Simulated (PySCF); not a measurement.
NMR shielding calculation, with input and output: C6H13F

The run: NMR shielding calculation of C6H13F. Method and program: GIAO PBE0/pcSseg-1 NMR shielding, non-relativistic, IEF-PCM tetrahydrofuran (PySCF 2.14.0).

The geometry comes from this level: GFN2-xTB. Figures and captions count atoms from 1; the log counts them from 0 in places.

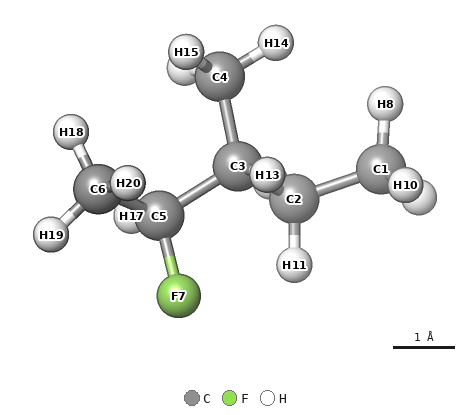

The structure (ball-and-stick view, seen at a tilt; atoms are numbered from 1 in the order of the input). Bond lengths as drawn: C–C 1.52 to 1.54 Å, C–F 1.39 Å and C–H 1.08 to 1.10 Å.

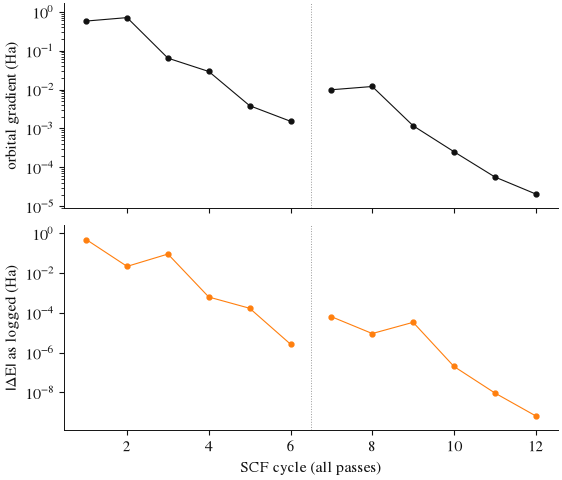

Convergence of the self-consistent field: orbital gradient and size of the energy change against the SCF cycle. The dotted line marks the change from a coarse to the final integration grid. The first 6 cycles use a coarse grid, the final grid takes over at cycle 7, and the field converges after 12 cycles in all.

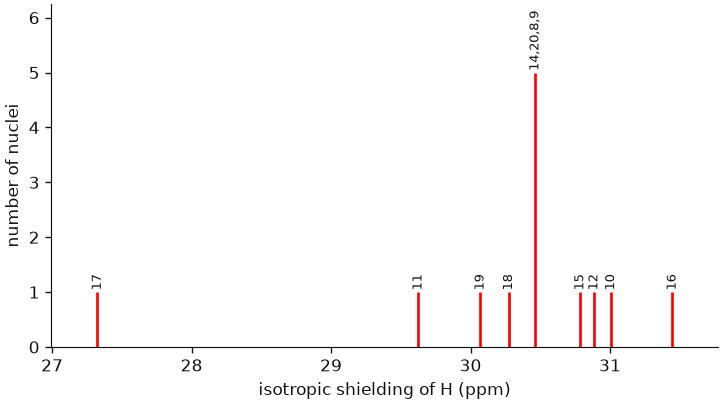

Isotropic shieldings of the hydrogen nuclei in this fixed geometry, labelled by atom number; shielding grows to the right, so chemical shift grows to the left. The least shielded is H17 (27.3 ppm), the most shielded H16 (31.4 ppm).

These pictures come from the run below.

Input file
```
{"job": {"xc": "PBE0", "basis": "pcSseg-1", "solvent": "tetrahydrofuran", "kind": "nmr", "pop": false}, "charge": 0, "multiplicity": 1}
C      2.538223    -0.449150     0.213980
C      1.253187    -0.483564    -0.604451
C      0.012238    -0.061567     0.195238
C      0.009216     1.440188     0.467766
C     -1.255066    -0.475626    -0.565030
C     -2.557046    -0.114753     0.134522
F     -1.234915    -1.855279    -0.727530
H      2.779152     0.560839     0.536310
H      3.368868    -0.818299    -0.382963
H      2.445357    -1.079359     1.095792
H      1.101862    -1.502001    -0.966826
H      1.355687     0.169370    -1.474709
H      0.013779    -0.602071     1.148386
H      0.943761     1.737283     0.934550
H     -0.800120     1.717819     1.137166
H     -0.101007     1.993955    -0.462679
H     -1.239057    -0.065411    -1.584215
H     -2.730397     0.955231     0.088058
H     -3.381199    -0.623611    -0.360253
H     -2.527671    -0.433315     1.173852
```

The first line tells a small driver script what to run in PySCF; the rest is the geometry in Å.

Launched with:
```bash
OMP_NUM_THREADS=1 python <driver script> task.json out
```

The program's output
```
coarse grid: 15664 points
cycle   1  E = -335.7726018219  dE =  4.921e-01  |g| = 5.785e-01  |ddm| = 3.641e+00
cycle   2  E = -335.7506781940  dE =  2.192e-02  |g| = 7.093e-01  |ddm| = 8.959e-01
cycle   3  E = -335.8421240608  dE = -9.145e-02  |g| = 6.432e-02  |ddm| = 4.913e-01
cycle   4  E = -335.8427542058  dE = -6.301e-04  |g| = 2.921e-02  |ddm| = 5.990e-02
cycle   5  E = -335.8429257141  dE = -1.715e-04  |g| = 3.853e-03  |ddm| = 2.438e-02
cycle   6  E = -335.8429283954  dE = -2.681e-06  |g| = 1.533e-03  |ddm| = 4.227e-03
final grid: 148688 points
cycle   7  E = -335.8942410220  dE = -6.469e-05  |g| = 9.907e-03  |ddm| = 3.539e-02
cycle   8  E = -335.8942318394  dE =  9.183e-06  |g| = 1.201e-02  |ddm| = 1.805e-02
cycle   9  E = -335.8942655843  dE = -3.374e-05  |g| = 1.176e-03  |ddm| = 9.659e-03
cycle  10  E = -335.8942657871  dE = -2.028e-07  |g| = 2.527e-04  |ddm| = 9.619e-04
cycle  11  E = -335.8942657965  dE = -9.409e-09  |g| = 5.670e-05  |ddm| = 1.782e-04
cycle  12  E = -335.8942657972  dE = -6.626e-10  |g| = 2.071e-05  |ddm| = 6.151e-05
converged SCF energy = -335.8942657972

GIAO shielding tensors (ppm)
atom      isotropic    diamagn.    paramagn.     s11        s22        s33       span
  0 C      173.256     246.386     -73.129    158.766    172.385    188.618     29.851
  1 C      158.112     248.637     -90.526    142.792    158.621    172.922     30.130
  2 C      140.151     249.625    -109.474    123.792    137.846    158.815     35.023
  3 C      172.354     249.996     -77.642    158.908    170.826    187.328     28.420
  4 C       88.422     244.940    -156.519     51.434     75.029    138.802     87.368
  5 C      164.961     248.264     -83.303    151.752    157.725    185.407     33.655
  6 F      383.370     476.871     -93.501    367.056    386.788    396.266     29.211
  7 H       30.466      30.219       0.247     25.367     30.053     35.978     10.611
  8 H       30.489      27.901       2.588     25.625     27.659     38.182     12.557
  9 H       31.005      30.059       0.946     26.528     29.038     37.449     10.920
 10 H       29.624      32.524      -2.900     23.403     31.211     34.258     10.855
 11 H       30.885      32.657      -1.773     26.664     30.092     35.898      9.234
 12 H       30.521      34.734      -4.213     27.936     29.952     33.676      5.740
 13 H       30.398      31.973      -1.574     24.820     30.053     36.323     11.504
 14 H       30.784      32.045      -1.261     25.566     29.720     37.066     11.500
 15 H       31.446      32.123      -0.677     28.092     28.600     37.646      9.554
 16 H       27.324      32.117      -4.793     26.056     26.808     29.108      3.052
 17 H       30.272      29.861       0.412     25.240     29.732     35.845     10.605
 18 H       30.069      28.060       2.009     25.892     27.549     36.764     10.872
 19 H       30.436      30.438      -0.002     26.675     29.130     35.502      8.827
```

Summary

```tsv
quantity	value
outcome	converged
total energy	−335.894266 hartree
HOMO	−8.59 eV
LUMO	1.72 eV
dipole moment	2.17 D
isotropic shielding, C	88.4 to 173.3 ppm
isotropic shielding, F	383.4 ppm
isotropic shielding, H	27.3 to 31.4 ppm
hardware	1 CPU thread, shared host
wall time	51 s
peak memory	1.1 GiB
```

Hardware used: one thread of Intel Xeon at 2.7 GHz. The machine was shared with other jobs.
